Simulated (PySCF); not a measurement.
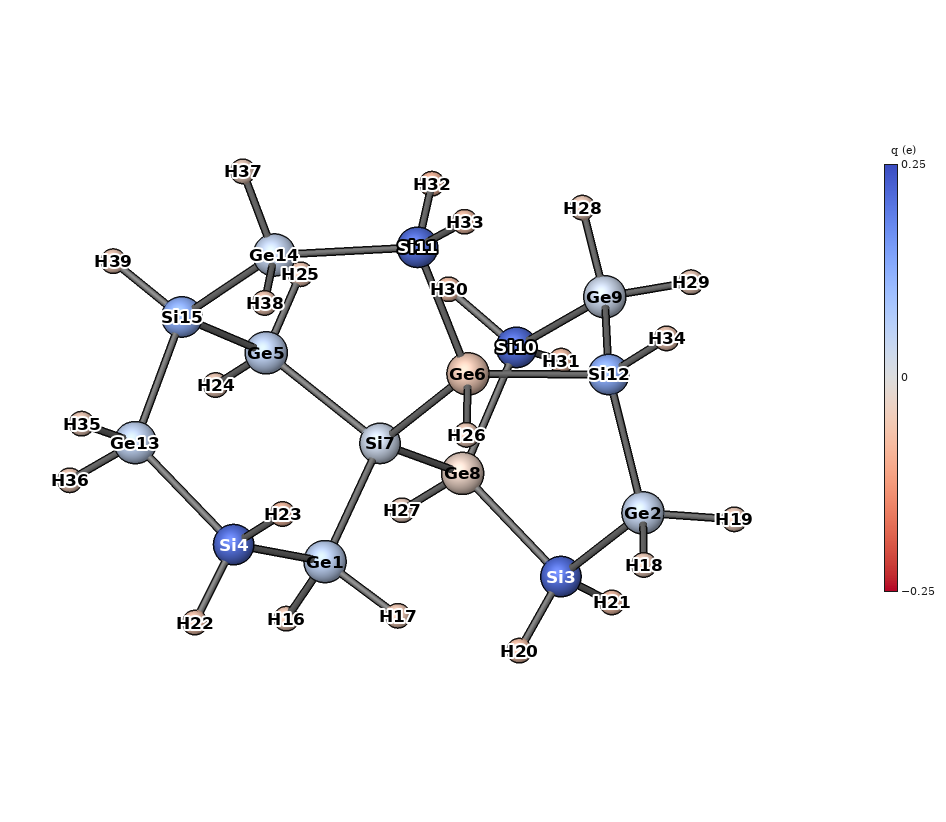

Atoms are coloured by their IAO charges. Computed geometry: GFN2-xTB optimisation. No frequency run is at hand to confirm it as a minimum. Level of theory: PBE/def2-SVP, gas phase (PySCF 2.14.0).

List the IAO charges.

| atom | value (e) |
| --- | --- |
| Ge1 | 0.05 |
| Ge2 | 0.04 |
| Si3 | 0.21 |
| Si4 | 0.21 |
| Ge5 | 0.05 |
| Ge6 | −0.05 |
| Si7 | 0.03 |
| Ge8 | −0.03 |
| Ge9 | 0.03 |
| Si10 | 0.21 |
| Si11 | 0.21 |
| Si12 | 0.12 |
| Ge13 | 0.05 |
| Ge14 | 0.04 |
| Si15 | 0.12 |
| H16 | −0.05 |
| H17 | −0.05 |
| H18 | −0.04 |
| H19 | −0.04 |
| H20 | −0.06 |
| H21 | −0.07 |
| H22 | −0.06 |
| H23 | −0.07 |
| H24 | −0.05 |
| H25 | −0.05 |
| H26 | −0.05 |
| H27 | −0.04 |
| H28 | −0.04 |
| H29 | −0.04 |
| H30 | −0.07 |
| H31 | −0.07 |
| H32 | −0.08 |
| H33 | −0.07 |
| H34 | −0.05 |
| H35 | −0.05 |
| H36 | −0.05 |
| H37 | −0.04 |
| H38 | −0.05 |
| H39 | −0.05 |

The geometry is semi-empirical. Around Ge, Si such bond lengths and angles can be off by a tenth of an ångström or more and by several degrees, and values that hang on the shape move with them.

Cost: the TDDFT PBE/def2-SVP run behind this (39 atoms in its input) took 52 s (wall time) on 2 threads of Arm Neoverse V2, with a peak memory of 1.5 GiB. The host was shared with other jobs.
